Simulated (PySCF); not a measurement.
# Ge2+ (quartet): EPR parameters

What do calculations give for the EPR parameters of Ge2+ (quartet) (`[Ge][Ge+]`)?

Programs: PySCF 2.14.0, with routines of our own; each step states its level. All values are computed. Atoms count from 0.

### Step 1. The system as given

2 atoms, charge 1, multiplicity 4; geometry from: GFN2-xTB.

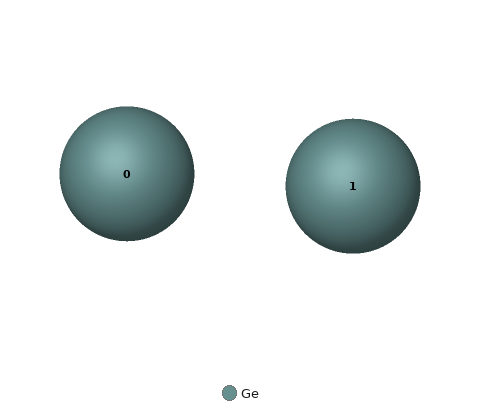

The starting geometry (germanium teal).

### Step 2. Optimising the geometry at PBE0-D3(BJ)/def2-SVP

The job: settings as JSON, then the geometry in Å.

```
{"job": {"xc": "PBE0", "basis": "def2-SVP", "d3": "d3bj", "grid": 1, "maxiter": 30, "shake": 0.01, "kind": "geom"}, "charge": 1, "multiplicity": 4}
Ge     1.224000    -0.029010     0.002010
Ge    -1.206510     0.000190    -0.014130
```

Launch:

```sh
OMP_NUM_THREADS=1 python heavy_run.py task.json out
```

The driver reads the jobs from task.json and runs them one after another.

What it wrote:

```text
step   0  E = -4152.62006905  max force = 0.003542
step   1  E = -4152.62005334  max force = 0.002697
step   2  E = -4152.62010311  max force = 0.000307
step   3  E = -4152.62010365  max force = 0.000286
optimisation converged
```

Run time: 8.5 s. Hardware: 1 thread of Arm Neoverse V1, shared host; peak memory 0.3 GiB.

Step by step:

| step | energy from step 0 (eV) | largest force component (eV/Å) |
| --- | --- | --- |
| 0 | 0.0000 | 0.1821 |
| 1 | 0.0004 | 0.1387 |
| 2 | -0.0009 | 0.0158 |
| 3 | -0.0009 | 0.0147 |

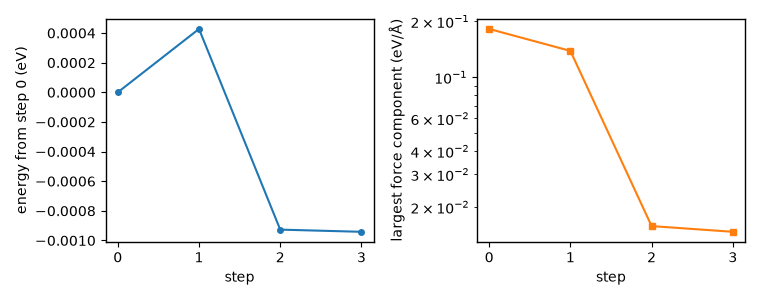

Energy and largest force along the relaxation.

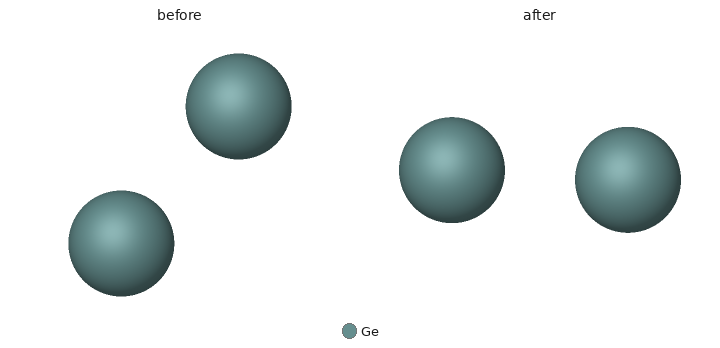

The geometry before (left) and after (right).

The bond:

| bond | before (Å) | after (Å) | change (Å) |
| --- | --- | --- | --- |
| Ge0–Ge1 | 2.431 | 2.409 | -0.022 |

The end geometry stands in the next job.

| at the end point | value |
| --- | --- |
| point group (found at 0.08 Å tolerance) | Dinfh |
| rotational constants (GHz, main isotopes) | 2.356, 2.356 |
| ⟨S²⟩ | 3.752 |

### Step 3. EPR parameters: PBE0/pcH-1 Ge:dyall-v2z, spin–orbit

The job: settings as JSON, then the geometry in Å.

```
{"job": {"kind": "hepr", "xc": "PBE0", "basis": {"default": "pcH-1", "Ge": "dyall-v2z"}, "rel": "so"}, "charge": 1, "multiplicity": 4}
Ge     0.707636     0.949523     0.176283
Ge    -0.690150    -0.978344    -0.188424
```

Method: PBE0/pcH-1 Ge:dyall-v2z EPR parameters from three collinear SCF solutions, X2C with spin-orbit coupling, screened-nuclear two-electron part, Gaussian nuclei, gas phase.

What it wrote:

```text
spin-free SCF
coarse grid: 14832 points
cycle   1  E = -4196.7817075174  dE =  1.410e-01  |g| = 3.929e-01  |ddm| = 1.043e+00
cycle   2  E = -4196.7913177640  dE = -9.610e-03  |g| = 5.302e-01  |ddm| = 6.871e-01
cycle   3  E = -4196.8196651410  dE = -2.835e-02  |g| = 2.772e-02  |ddm| = 1.544e-01
cycle   4  E = -4196.8199729132  dE = -3.078e-04  |g| = 1.539e-02  |ddm| = 5.850e-02
cycle   5  E = -4196.8200351069  dE = -6.219e-05  |g| = 2.366e-03  |ddm| = 1.278e-02
cycle   6  E = -4196.8200373001  dE = -2.193e-06  |g| = 4.673e-04  |ddm| = 2.779e-03
final grid: 26080 points
cycle   7  E = -4196.8202708683  dE = -3.030e-07  |g| = 6.119e-04  |ddm| = 7.858e-04
cycle   8  E = -4196.8202708848  dE = -1.648e-08  |g| = 4.221e-04  |ddm| = 4.573e-04
cycle   9  E = -4196.8202709065  dE = -2.171e-08  |g| = 1.513e-04  |ddm| = 1.821e-04
cycle  10  E = -4196.8202709081  dE = -1.569e-09  |g| = 2.713e-05  |ddm| = 4.663e-05
converged SCF energy = -4196.8202709081
two-component SCF, magnetisation along principal axis 1
cycle   1  E = -4196.7457939400  dE = -4.197e+03  |FDS-SDF| = 2.125e+01
cycle   2  E = -4196.9060520066  dE = -1.603e-01  |FDS-SDF| = 1.009e-01
cycle   3  E = -4196.9061775482  dE = -1.255e-04  |FDS-SDF| = 3.652e-03
cycle   4  E = -4196.9061821484  dE = -4.600e-06  |FDS-SDF| = 1.826e-03
cycle   5  E = -4196.9061827055  dE = -5.571e-07  |FDS-SDF| = 8.832e-04
cycle   6  E = -4196.9061829828  dE = -2.773e-07  |FDS-SDF| = 1.321e-04
cycle   7  E = -4196.9061830113  dE = -2.851e-08  |FDS-SDF| = 2.343e-05
converged, E = -4196.9061830113
two-component SCF, magnetisation along principal axis 2
cycle   1  E = -4196.7457939399  dE = -4.197e+03  |FDS-SDF| = 2.125e+01
cycle   2  E = -4196.9061867191  dE = -1.604e-01  |FDS-SDF| = 1.011e-01
cycle   3  E = -4196.9063936845  dE = -2.070e-04  |FDS-SDF| = 4.811e-03
cycle   4  E = -4196.9064336564  dE = -3.997e-05  |FDS-SDF| = 2.647e-03
cycle   5  E = -4196.9064459466  dE = -1.229e-05  |FDS-SDF| = 1.980e-03
cycle   6  E = -4196.9064558600  dE = -9.913e-06  |FDS-SDF| = 5.701e-04
cycle   7  E = -4196.9064576783  dE = -1.818e-06  |FDS-SDF| = 1.381e-04
cycle   8  E = -4196.9064577578  dE = -7.954e-08  |FDS-SDF| = 5.485e-05
cycle   9  E = -4196.9064577682  dE = -1.034e-08  |FDS-SDF| = 1.441e-05
converged, E = -4196.9064577682
two-component SCF, magnetisation along principal axis 3
cycle   1  E = -4196.7457939400  dE = -4.197e+03  |FDS-SDF| = 2.125e+01
cycle   2  E = -4196.9061867192  dE = -1.604e-01  |FDS-SDF| = 1.011e-01
cycle   3  E = -4196.9063936844  dE = -2.070e-04  |FDS-SDF| = 4.811e-03
cycle   4  E = -4196.9064336564  dE = -3.997e-05  |FDS-SDF| = 2.647e-03
cycle   5  E = -4196.9064459466  dE = -1.229e-05  |FDS-SDF| = 1.980e-03
cycle   6  E = -4196.9064558601  dE = -9.913e-06  |FDS-SDF| = 5.701e-04
cycle   7  E = -4196.9064576783  dE = -1.818e-06  |FDS-SDF| = 1.381e-04
cycle   8  E = -4196.9064577579  dE = -7.956e-08  |FDS-SDF| = 5.485e-05
cycle   9  E = -4196.9064577682  dE = -1.033e-08  |FDS-SDF| = 1.441e-05
converged, E = -4196.9064577682

g tensor 1.94413 1.94413 2.00183   isotropic 1.96336

Hyperfine (MHz)
atom isotope      a_iso        A1        A2        A3
  0   73Ge        7.58      -0.15      11.45      11.45
  1   73Ge        7.58      -0.15      11.45      11.45

Field gradients (au) and densities at the nuclei (bohr^-3)
atom        Vxx        Vyy        Vzz        centre      nuclear mean
  0 Ge     0.6277     0.6283    -1.2560      29265.296      29235.910
  1 Ge     0.6277     0.6283    -1.2560      29265.296      29235.910
without picture change
  0 Ge                          -1.2936                     45039.430
  1 Ge                          -1.2936                     45039.430
```

It took 48 s on 1 thread of Arm Neoverse V1, shared host; peak memory 0.67 GiB.

Key values:

```
quantity   value
  g(iso)  1.9634
```

Mulliken spin populations:

```
atom  value (e)
 Ge0       1.50
 Ge1       1.50
```

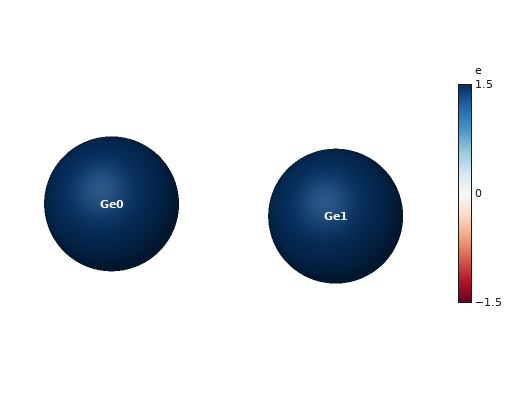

Mulliken spin populations, as colours on the atoms.

### Step 4. EPR parameters: PBE0/pcH-1 Ge:dyall-v2z, spin-free

The job: settings as JSON, then the geometry in Å.

```
{"job": {"kind": "hepr", "xc": "PBE0", "basis": {"default": "pcH-1", "Ge": "dyall-v2z"}, "rel": "sf"}, "charge": 1, "multiplicity": 4}
Ge     0.707636     0.949523     0.176283
Ge    -0.690150    -0.978344    -0.188424
```

Level: PBE0/pcH-1 Ge:dyall-v2z EPR parameters from three collinear SCF solutions, X2C without spin-orbit coupling, Gaussian nuclei, gas phase.

What it wrote:

```text
spin-free SCF
coarse grid: 14832 points
cycle   1  E = -4196.7817075174  dE =  1.410e-01  |g| = 3.929e-01  |ddm| = 1.043e+00
cycle   2  E = -4196.7913177640  dE = -9.610e-03  |g| = 5.302e-01  |ddm| = 6.871e-01
cycle   3  E = -4196.8196651410  dE = -2.835e-02  |g| = 2.772e-02  |ddm| = 1.544e-01
cycle   4  E = -4196.8199729132  dE = -3.078e-04  |g| = 1.539e-02  |ddm| = 5.850e-02
cycle   5  E = -4196.8200351069  dE = -6.219e-05  |g| = 2.366e-03  |ddm| = 1.278e-02
cycle   6  E = -4196.8200373001  dE = -2.193e-06  |g| = 4.673e-04  |ddm| = 2.779e-03
final grid: 26080 points
cycle   7  E = -4196.8202708683  dE = -3.030e-07  |g| = 6.119e-04  |ddm| = 7.858e-04
cycle   8  E = -4196.8202708848  dE = -1.648e-08  |g| = 4.221e-04  |ddm| = 4.573e-04
cycle   9  E = -4196.8202709065  dE = -2.171e-08  |g| = 1.513e-04  |ddm| = 1.821e-04
cycle  10  E = -4196.8202709081  dE = -1.569e-09  |g| = 2.713e-05  |ddm| = 4.663e-05
converged SCF energy = -4196.8202709081
two-component SCF, magnetisation along principal axis 1
cycle   1  E = -4196.8202709080  dE = -4.197e+03  |FDS-SDF| = 3.837e-05
cycle   2  E = -4196.8202709082  dE = -2.083e-10  |FDS-SDF| = 4.052e-05
converged, E = -4196.8202709082
two-component SCF, magnetisation along principal axis 2
cycle   1  E = -4196.8202709080  dE = -4.197e+03  |FDS-SDF| = 3.837e-05
cycle   2  E = -4196.8202709082  dE = -2.210e-10  |FDS-SDF| = 4.052e-05
converged, E = -4196.8202709082
two-component SCF, magnetisation along principal axis 3
cycle   1  E = -4196.8202709080  dE = -4.197e+03  |FDS-SDF| = 3.837e-05
cycle   2  E = -4196.8202709081  dE = -1.100e-10  |FDS-SDF| = 4.052e-05
converged, E = -4196.8202709081

g tensor 2.00249 2.00254 2.00254   isotropic 2.00252

Hyperfine (MHz)
atom isotope      a_iso        A1        A2        A3
  0   73Ge        3.69      -0.58       5.83       5.83
  1   73Ge        3.69      -0.58       5.83       5.83

Field gradients (au) and densities at the nuclei (bohr^-3)
atom        Vxx        Vyy        Vzz        centre      nuclear mean
  0 Ge     0.6305     0.6311    -1.2616      29263.660      29234.274
  1 Ge     0.6305     0.6311    -1.2616      29263.660      29234.274
without picture change
  0 Ge                          -1.3001                     45039.703
  1 Ge                          -1.3001                     45039.703
```

Wall time 19 s (1 thread of Arm Neoverse V1, shared host); peak memory 0.63 GiB.

From this job:

```
quantity   value
  g(iso)  2.0025
```

### Step 5. EPR parameters: PBE0/pcH-1 Ge:dyall-v2z, non-relativistic

The job: settings as JSON, then the geometry in Å.

```
{"job": {"kind": "hepr", "xc": "PBE0", "basis": {"default": "pcH-1", "Ge": "dyall-v2z"}, "rel": "nr"}, "charge": 1, "multiplicity": 4}
Ge     0.707636     0.949523     0.176283
Ge    -0.690150    -0.978344    -0.188424
```

Level: PBE0/pcH-1 Ge:dyall-v2z EPR parameters from three collinear SCF solutions, non-relativistic, Gaussian nuclei, gas phase.

What it wrote:

```text
non-relativistic SCF
coarse grid: 14832 points
cycle   1  E = -4153.0642501080  dE = -2.552e+01  |g| = 1.812e+00  |ddm| = 1.151e+00
cycle   2  E = -4153.0407648092  dE =  2.349e-02  |g| = 1.271e+00  |ddm| = 8.481e-01
cycle   3  E = -4153.1516519417  dE = -1.109e-01  |g| = 4.852e-01  |ddm| = 4.003e-01
cycle   4  E = -4153.1705664239  dE = -1.891e-02  |g| = 9.480e-03  |ddm| = 7.972e-02
cycle   5  E = -4153.1705978455  dE = -3.142e-05  |g| = 3.733e-03  |ddm| = 1.396e-02
cycle   6  E = -4153.1706067949  dE = -8.949e-06  |g| = 3.002e-04  |ddm| = 5.048e-03
final grid: 26080 points
cycle   7  E = -4153.1706140706  dE = -1.598e-07  |g| = 2.292e-04  |ddm| = 5.952e-04
cycle   8  E = -4153.1706140761  dE = -5.501e-09  |g| = 2.852e-04  |ddm| = 3.246e-04
cycle   9  E = -4153.1706140874  dE = -1.125e-08  |g| = 2.781e-05  |ddm| = 1.059e-04
cycle  10  E = -4153.1706140877  dE = -3.811e-10  |g| = 4.833e-06  |ddm| = 3.174e-05
converged SCF energy = -4153.1706140877
two-component SCF, magnetisation along principal axis 1
cycle   1  E = -4153.1706140878  dE = -4.153e+03  |FDS-SDF| = 6.835e-06
cycle   2  E = -4153.1706140878  dE = -1.364e-11  |FDS-SDF| = 3.846e-06
converged, E = -4153.1706140878
two-component SCF, magnetisation along principal axis 2
cycle   1  E = -4153.1706140878  dE = -4.153e+03  |FDS-SDF| = 6.835e-06
cycle   2  E = -4153.1706140878  dE = -3.547e-11  |FDS-SDF| = 3.846e-06
converged, E = -4153.1706140878
two-component SCF, magnetisation along principal axis 3
cycle   1  E = -4153.1706140878  dE = -4.153e+03  |FDS-SDF| = 6.835e-06
cycle   2  E = -4153.1706140879  dE = -7.549e-11  |FDS-SDF| = 3.846e-06
converged, E = -4153.1706140879

Hyperfine (MHz)
atom isotope      a_iso        A1        A2        A3
  0   73Ge        0.88      -3.16       2.89       2.89
  1   73Ge        0.88      -3.16       2.89       2.89

Field gradients (au) and densities at the nuclei (bohr^-3)
atom        Vxx        Vyy        Vzz        centre      nuclear mean
  0 Ge     0.6338     0.6344    -1.2682      22246.994      22233.142
  1 Ge     0.6338     0.6344    -1.2682      22246.994      22233.142
```

Run time: 15 s. Hardware: 1 thread of Arm Neoverse V1, shared host; peak memory 0.63 GiB.

### Step 6. Outcome

```
                                                  quantity                           value
                                               point group                           Dinfh
                      rotational constants (main isotopes)                  2.36, 2.36 GHz
      g(iso) (step 3, PBE0/pcH-1 Ge:dyall-v2z, spin–orbit)                          1.9634
      a(iso) (step 3, PBE0/pcH-1 Ge:dyall-v2z, spin–orbit)  73Ge Ge0 7.6, 73Ge Ge1 7.6 MHz
       g(iso) (step 4, PBE0/pcH-1 Ge:dyall-v2z, spin-free)                          2.0025
       a(iso) (step 4, PBE0/pcH-1 Ge:dyall-v2z, spin-free)  73Ge Ge0 3.7, 73Ge Ge1 3.7 MHz
a(iso) (step 5, PBE0/pcH-1 Ge:dyall-v2z, non-relativistic)  73Ge Ge0 0.9, 73Ge Ge1 0.9 MHz
```

In words: With PBE0/def2-SVP, its start was all but relaxed already: 3 steps gained 0.9 meV. Without spin-orbit coupling g stays near the free electron's, so those rows hold no g shift.
